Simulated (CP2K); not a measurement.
# MNDO run of CH7Si2 (SMILES C[SiH][SiH3])

Aim: the energy change on altering one bond length of CH7Si2 at MNDO, from 2 runs. 

The results are computed with CP2K 2026.2.

4 further runs of the same task are left out: 2 that didn't finish, 2 set aside as unsound or not needed.

## 1. Starting point

The species is CH7Si2 (10 atoms), meant as a doublet with charge 0. As SMILES, `C[SiH][SiH3]`. The coordinates come from a GFN2-xTB relaxation.

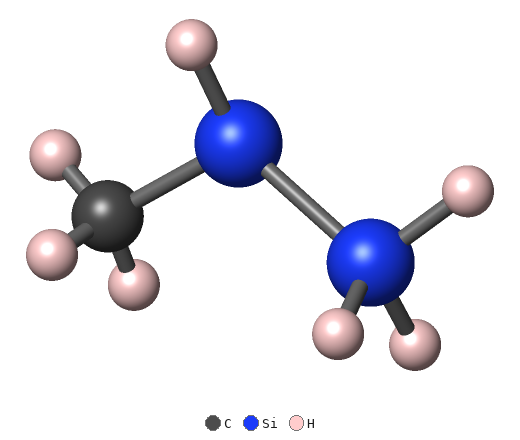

Viewed from a chosen angle; carbon dark grey, silicon blue, hydrogen pink.

## 2. Energy and gradient at MNDO

molecule.inp

```
&GLOBAL
  PROJECT_NAME molecule
  RUN_TYPE ENERGY_FORCE
  PRINT_LEVEL MEDIUM
&END GLOBAL
&FORCE_EVAL
  METHOD QUICKSTEP
  &DFT
    MULTIPLICITY 2
    LSD T
    # Quickstep
    &QS
      METHOD MNDO
      EPS_DEFAULT 1.0E-10
      &SE
        &COULOMB
          CUTOFF [angstrom] 50
          RC_RANGE [angstrom] 0
        &END COULOMB
        &EXCHANGE
          CUTOFF [angstrom] 50
          RC_RANGE [angstrom] 0
        &END EXCHANGE
      &END SE
    &END QS
    # cluster boundary conditions
    &POISSON
      PERIODIC NONE
      POISSON_SOLVER ANALYTIC
    &END POISSON
    &SCF
      SCF_GUESS ATOMIC
      EPS_SCF 1.0E-06
      MAX_SCF 80
      &DIAGONALIZATION
        ALGORITHM STANDARD
      &END DIAGONALIZATION
      &MIXING
        METHOD DIRECT_P_MIXING
        ALPHA 0.4
      &END MIXING
    &END SCF
    # extra output
    &PRINT
      &MOMENTS
        PERIODIC F
        REFERENCE COM
        MAX_MOMENT 1
      &END MOMENTS
      &MO ON
        ENERGIES T
        OCCUPATION_NUMBERS T
        NDIGITS 6
        &EACH
          QS_SCF 0
        &END EACH
        ADD_LAST NUMERIC
      &END MO
      &HIRSHFELD OFF
      &END HIRSHFELD
    &END PRINT
  &END DFT
  # structure
  &SUBSYS
    # vacuum box
    &CELL
      ABC 20.6 19.4 20.2
      PERIODIC NONE
    &END CELL
    &COORD
      C     -1.416080     0.623570    -0.890900
      Si     0.376830    -0.030140    -0.856920
      Si     1.155020    -0.779820     1.155380
      H     -1.501160     1.547390    -0.321630
      H     -2.106850    -0.093660    -0.455180
      H     -1.753070     0.831890    -1.902740
      H      1.173190     0.961450    -1.604830
      H      0.289570    -1.866640     1.631740
      H      1.284920     0.137830     2.299420
      H      2.497620    -1.331870     0.945660
    &END COORD
    &TOPOLOGY
      &CENTER_COORDINATES
      &END CENTER_COORDINATES
    &END TOPOLOGY
  &END SUBSYS
  &PRINT
    &FORCES ON
    &END FORCES
  &END PRINT
&END FORCE_EVAL
```

Launch:

```
OMP_NUM_THREADS=1 cp2k.psmp molecule.inp > molecule.out
```

The log of the run:

```text
CP2K| version string:                                       CP2K version 2026.2
 CP2K| Input file name                                              molecule.inp

 GLOBAL| Basis set file name                                           BASIS_SET
 GLOBAL| Potential file name                                           POTENTIAL
 GLOBAL| Coordinate file name                                      __STD_INPUT__
 GLOBAL| Method name                                                        CP2K
 GLOBAL| Project name                                                   molecule
 GLOBAL| Run type                                                   ENERGY_FORCE
 GLOBAL| FFT library                                                       FFTW3
 GLOBAL| Diagonalization library                                       ScaLAPACK
 GLOBAL| Global print level                                               MEDIUM
 GLOBAL| Total number of message passing processes                             1
 GLOBAL| Number of threads for this process                                    1
 GLOBAL| CPU model name                                 Intel(R) Xeon(R) 6975P-C

 CELL| Volume [angstrom^3]:                                          8072.728000
 CELL| Vector a [angstrom]:      20.600     0.000     0.000   |a| =    20.600000
 CELL| Vector b [angstrom]:       0.000    19.400     0.000   |b| =    19.400000
 CELL| Vector c [angstrom]:       0.000     0.000    20.200   |c| =    20.200000
 CELL| Angle (b,c), alpha [degree]:                                    90.000000
 CELL| Angle (a,c), beta  [degree]:                                    90.000000
 CELL| Angle (a,b), gamma [degree]:                                    90.000000
 CELL| Numerically orthorhombic:                                             YES
 CELL| Periodicity                                                          NONE

 GENERATE|  Preliminary Number of Bonds generated:                             0
 GENERATE|  Achieved consistency in connectivity generation.

                                   2008 - 2015

 SEMIEMPIRICAL|                             Coulomb Integral cutoff/taper values
 SEMIEMPIRICAL| Cutoff [a.u.]                                             94.486
 SEMIEMPIRICAL| Taper  [a.u.]                                             94.486
 SEMIEMPIRICAL| Range  [a.u.]                                              0.000

 SEMIEMPIRICAL|                            Exchange Integral cutoff/taper values
 SEMIEMPIRICAL| Cutoff [a.u.]                                             94.486
 SEMIEMPIRICAL| Taper  [a.u.]                                             94.486
 SEMIEMPIRICAL| Range  [a.u.]                                              0.000

 ATOMIC KIND INFORMATION

  1. Atomic kind: C                                     Number of atoms:       1

     Orbital Basis Set                                             Carbon_STO-6G

       Number of orbital shell sets:                                           2
       Number of orbital shells:                                               2
       Number of primitive Cartesian functions:                               12
       Number of Cartesian basis functions:                                    4
       Number of spherical basis functions:                                    4
       Norm type:                                                              2

     AE Potential information for                                         Carbon
       Gaussian exponent of the core charge distribution:               3.373250
       Electronic configuration (s p d ...):                       2   2   0   0

  2. Atomic kind: Si                                    Number of atoms:       2

     Orbital Basis Set                                            Silicon_STO-6G

       Number of orbital shell sets:                                           2
       Number of orbital shells:                                               2
       Number of primitive Cartesian functions:                               12
       Number of Cartesian basis functions:                                    4
       Number of spherical basis functions:                                    4
       Norm type:                                                              2

     AE Potential information for                                        Silicon
       Gaussian exponent of the core charge distribution:               1.623245
       Electronic configuration (s p d ...):                       2   2   0   0

  3. Atomic kind: H                                     Number of atoms:       7

     Orbital Basis Set                                           Hydrogen_STO-6G

       Number of orbital shell sets:                                           1
       Number of orbital shells:                                               1
       Number of primitive Cartesian functions:                                6
       Number of Cartesian basis functions:                                    1
       Number of spherical basis functions:                                    1
       Norm type:                                                              2

     AE Potential information for                                       Hydrogen
       Gaussian exponent of the core charge distribution:              12.500000
       Electronic configuration (s p d ...):                       1   0   0   0

 MOLECULE KIND INFORMATION

 All atoms are their own molecule, skipping detailed information

 TOTAL NUMBERS AND MAXIMUM NUMBERS

  Total number of            - Atomic kinds:                                   3
                             - Atoms:                                         10
                             - Shell sets:                                    13
                             - Shells:                                        13
                             - Primitive Cartesian functions:                 78
                             - Cartesian basis functions:                     19
                             - Spherical basis functions:                     19

  Maximum angular momentum of the orbital basis functions:                     1

 MODULE QUICKSTEP: ATOMIC COORDINATES IN ANGSTROM

   Atom Kind Element         X             Y             Z       Z(eff)     Mass
      1    1 C     6      8.688535     10.483195      9.010760   4.0000  12.0107
      2    2 Si   14     10.481445      9.829485      9.044740   4.0000  28.0855
      3    2 Si   14     11.259635      9.079805     11.057040   4.0000  28.0855
      4    3 H     1      8.603455     11.407015      9.580030   1.0000   1.0079
      5    3 H     1      7.997765      9.765965      9.446480   1.0000   1.0079
      6    3 H     1      8.351545     10.691515      7.998920   1.0000   1.0079
      7    3 H     1     11.277805     10.821075      8.296830   1.0000   1.0079
      8    3 H     1     10.394185      7.992985     11.533400   1.0000   1.0079
      9    3 H     1     11.389535      9.997455     12.201080   1.0000   1.0079
     10    3 H     1     12.602235      8.527755     10.847320   1.0000   1.0079

 SCF PARAMETERS         Density guess:                                    ATOMIC
                        --------------------------------------------------------
                        max_scf:                                              80
                        max_scf_history:                                       0
                        max_diis:                                              4
                        --------------------------------------------------------
                        eps_scf:                                        1.00E-06
                        eps_scf_history:                                0.00E+00
                        eps_diis:                                       1.00E-01
                        eps_eigval:                                     1.00E-05
                        --------------------------------------------------------
                        level_shift [a.u.]:                             0.000000
                        --------------------------------------------------------
                        Mixing method:                           DIRECT_P_MIXING
                        --------------------------------------------------------
                        No outer SCF

 PW_GRID| Information for grid number                                          1
 PW_GRID| Cutoff [a.u.]                                                      1.0
 PW_GRID| spherical cutoff:                                                   NO
 PW_GRID|   Bounds   1             -9       8                Points:          18
 PW_GRID|   Bounds   2             -9       8                Points:          18
 PW_GRID|   Bounds   3             -9       8                Points:          18
 PW_GRID| Volume element (a.u.^3)   9.341         Volume (a.u.^3)     54477.4695
 PW_GRID| Grid span                                                    FULLSPACE

 POISSON| Solver                                                        ANALYTIC
 POISSON| Periodicity                                                       NONE

 Extrapolation method: initial_guess

 Spin 1

 Number of electrons:                                                         10
 Number of occupied orbitals:                                                 10
 Number of molecular orbitals:                                                10

 Spin 2

 Number of electrons:                                                          9
 Number of occupied orbitals:                                                  9
 Number of molecular orbitals:                                                 9

 Number of orbital functions:                                                 19
 Number of independent orbital functions:                                     19

 SCF WAVEFUNCTION OPTIMIZATION

  Step     Update method      Time    Convergence         Total energy    Change
  ------------------------------------------------------------------------------
     1 P_Mix/Diag. 0.40E+00    0.0     0.40425001       -10.1255753653 -1.01E+01
     2 P_Mix/Diag. 0.40E+00    0.0     0.24336456       -11.5573588266 -1.43E+00
     3 P_Mix/Diag. 0.40E+00    0.0     0.14637340       -12.6727060426 -1.12E+00
     4 P_Mix/Diag. 0.40E+00    0.0     0.08805345       -13.4348453817 -7.62E-01
     5 DIIS/Diag.  0.25E-02    0.0     0.06567239       -13.9258926989 -4.91E-01
     6 DIIS/Diag.  0.27E-02    0.0     0.00640254       -14.7119622835 -7.86E-01
     7 DIIS/Diag.  0.15E-02    0.0     0.03327026       -14.7120573245 -9.50E-05
     8 DIIS/Diag.  0.39E-02    0.0     0.02781117       -14.7106164402  1.44E-03
     9 DIIS/Diag.  0.19E-02    0.0     0.01313110       -14.7119690138 -1.35E-03
    10 DIIS/Diag.  0.31E-03    0.0     0.00153008       -14.7121794433 -2.10E-04
    11 DIIS/Diag.  0.20E-03    0.0     0.00211274       -14.7121834193 -3.98E-06
    12 DIIS/Diag.  0.10E-03    0.0     0.00159314       -14.7121858750 -2.46E-06
    13 DIIS/Diag.  0.44E-04    0.0     0.00044959       -14.7121865720 -6.97E-07
    14 DIIS/Diag.  0.93E-05    0.0     0.00006888       -14.7121866449 -7.29E-08
    15 DIIS/Diag.  0.35E-05    0.0     0.00005438       -14.7121866476 -2.73E-09
    16 DIIS/Diag.  0.12E-05    0.0     0.00002198       -14.7121866488 -1.20E-09
    17 DIIS/Diag.  0.45E-06    0.0     0.00000277       -14.7121866490 -1.33E-10
    18 DIIS/Diag.  0.27E-06    0.0     0.00000062       -14.7121866490 -6.40E-12

  *** SCF run converged in    18 steps ***

  Core-core repulsion energy [eV]:                            812.89307395795834
  Core Hamiltonian energy [eV]:                              -553.46663467516692
  Two-electron integral energy [eV]:                        -1319.53079511438250
  Electronic energy [eV]:                                   -1213.23203223235828

  Total energy [eV]:                                         -400.33895827439983

  Atomic reference energy [eV]:                               402.14983761906410
  Heat of formation [kcal/mol]:                                41.75987305405551

 MO| ALPHA EIGENVALUES AND OCCUPATION NUMBERS
 MO|
 MO|  Index      Eigenvalue [a.u.]        Eigenvalue [eV]             Occupation
 MO|      1              -1.145701             -31.176109               1.000000
 MO|      2              -0.792825             -21.573873               1.000000
 MO|      3              -0.565667             -15.392577               1.000000
 MO|      4              -0.511668             -13.923208               1.000000
 MO|      5              -0.510220             -13.883781               1.000000
 MO|      6              -0.434780             -11.830957               1.000000
 MO|      7              -0.432739             -11.775426               1.000000
 MO|      8              -0.409420             -11.140879               1.000000
 MO|      9              -0.366924              -9.984501               1.000000
 MO|     10              -0.292216              -7.951613               1.000000
 MO| Sum:                                                              10.000000
 MO| E(Fermi):           -0.292216 a.u.         -7.951613 eV

 MO| BETA EIGENVALUES AND OCCUPATION NUMBERS
 MO|
 MO|  Index      Eigenvalue [a.u.]        Eigenvalue [eV]             Occupation
 MO|      1              -1.142915             -31.100300               1.000000
 MO|      2              -0.786211             -21.393885               1.000000
 MO|      3              -0.549365             -14.948986               1.000000
 MO|      4              -0.510067             -13.879635               1.000000
 MO|      5              -0.510040             -13.878899               1.000000
 MO|      6              -0.435291             -11.844866               1.000000
 MO|      7              -0.432637             -11.772652               1.000000
 MO|      8              -0.409109             -11.132430               1.000000
 MO|      9              -0.358016              -9.742101               1.000000
 MO| Sum:                                                               9.000000
 MO| E(Fermi):           -0.358016 a.u.         -9.742101 eV

 POPULATION ANALYSIS

 # Atom  Element  Kind  Atomic population (alpha,beta)   Net charge  Spin moment
      1     C        1           2.042898     2.113002    -0.155901    -0.070104
      2     Si       2           2.497857     1.327736     0.174406     1.170121
      3     Si       2           1.338090     1.403583     1.258327    -0.065493
      4     H        3           0.512262     0.499405    -0.011668     0.012857
      5     H        3           0.508323     0.503986    -0.012310     0.004337
      6     H        3           0.504193     0.498459    -0.002652     0.005734
      7     H        3           0.570168     0.622875    -0.193042    -0.052707
      8     H        3           0.675930     0.679812    -0.355742    -0.003882
      9     H        3           0.673959     0.670986    -0.344945     0.002973
     10     H        3           0.676319     0.680156    -0.356474    -0.003837
 # Total charge and spin        10.000000     9.000000    -0.000000

 SE_DIPOLE| Dipole type                                             non-periodic
 SE_DIPOLE| Moment [a.u.]          -0.01077289       0.00086032      -0.03781525
 SE_DIPOLE| Moment [Debye]         -0.02738196       0.00218672      -0.09611678
 SE_DIPOLE| Derivative [a.u.]       0.00000000       0.00000000       0.00000000

 ENERGY| Total FORCE_EVAL ( QS ) energy [hartree]            -14.712186648971386

 FORCES| Atomic forces [hartree/bohr]
 FORCES|   Atom     x               y               z               |f|
 FORCES|      1  4.53520011E-02 -2.13984634E-02 -5.64276291E-05   5.01467987E-02
 FORCES|      2 -1.63623050E-02  4.36483138E-02  1.82891161E-02   5.00738663E-02
 FORCES|      3  6.15193419E-03 -1.47550940E-02  4.82652013E-03   1.66989338E-02
 FORCES|      4  2.68091857E-03  1.05706055E-02  7.24230975E-03   1.30910685E-02
 FORCES|      5 -6.72359486E-03 -1.06282951E-02  5.57718692E-03   1.37576305E-02
 FORCES|      6 -5.67075045E-04  1.17971760E-03 -1.36189946E-02   1.36817514E-02
 FORCES|      7 -1.51659233E-02 -2.75322637E-02  1.41453006E-02   3.44691210E-02
 FORCES|      8  1.83042580E-02  2.35198093E-02 -1.10977694E-02   3.18023234E-02
 FORCES|      9 -5.03294392E-03 -1.63332088E-02 -2.93407225E-02   3.39555921E-02
 FORCES|     10 -2.86372696E-02  1.17288788E-02  4.03348064E-03   3.12078320E-02
 FORCES| Sum     1.24900090E-16  6.93889390E-17  2.35922393E-16
 FORCES| Total atomic force                                       2.75815578E-16

 MEMORY| Estimated peak process memory [MiB]                                 187

 -------------------------------------------------------------------------------
 ----                             MULTIGRID INFO                            ----
 -------------------------------------------------------------------------------
 total grid count     :           930              cutoff [a.u.]            1.00

 -------------------------------------------------------------------------------
 -                                                                             -
 -                                T I M I N G                                  -
 -                                                                             -
 -------------------------------------------------------------------------------
 SUBROUTINE                       CALLS  ASD         SELF TIME        TOTAL TIME
                                MAXIMUM       AVERAGE  MAXIMUM  AVERAGE  MAXIMUM
 CP2K                                 1  1.0    0.003    0.003    0.039    0.039
 qs_forces                            1  2.0    0.000    0.000    0.032    0.032
 qs_energies                          1  3.0    0.000    0.000    0.031    0.031
 scf_env_do_scf                       1  4.0    0.000    0.000    0.030    0.030
 scf_env_do_scf_inner_loop           18  5.0    0.001    0.001    0.029    0.029
 qs_scf_new_mos                      18  6.0    0.000    0.000    0.021    0.021
 calculate_dm_sparse                 36  7.0    0.000    0.000    0.011    0.011
 cp_dbcsr_plus_fm_fm_t               36  8.0    0.000    0.000    0.011    0.011
 dbcsr_multiply_generic              36  9.0    0.001    0.001    0.009    0.009
 rebuild_ks_matrix                   19  6.8    0.000    0.000    0.007    0.007
 build_se_fock_matrix                19  7.8    0.000    0.000    0.007    0.007
 qs_ks_update_qs_env                 18  6.0    0.000    0.000    0.006    0.006
 build_fock_matrix_coulomb           19  8.8    0.001    0.001    0.005    0.005
 make_m2s                            72 10.0    0.000    0.000    0.004    0.004
 copy_dbcsr_to_fm                    36  7.0    0.000    0.000    0.004    0.004
 -------------------------------------------------------------------------------

 -------------------------------------------------------------------------------
```

Wall time 0.89 s (1 thread of Intel Xeon 6975P-C (Granite Rapids), shared host); peak memory 0.18 GiB.

(Part 1 of 2 ends here.)
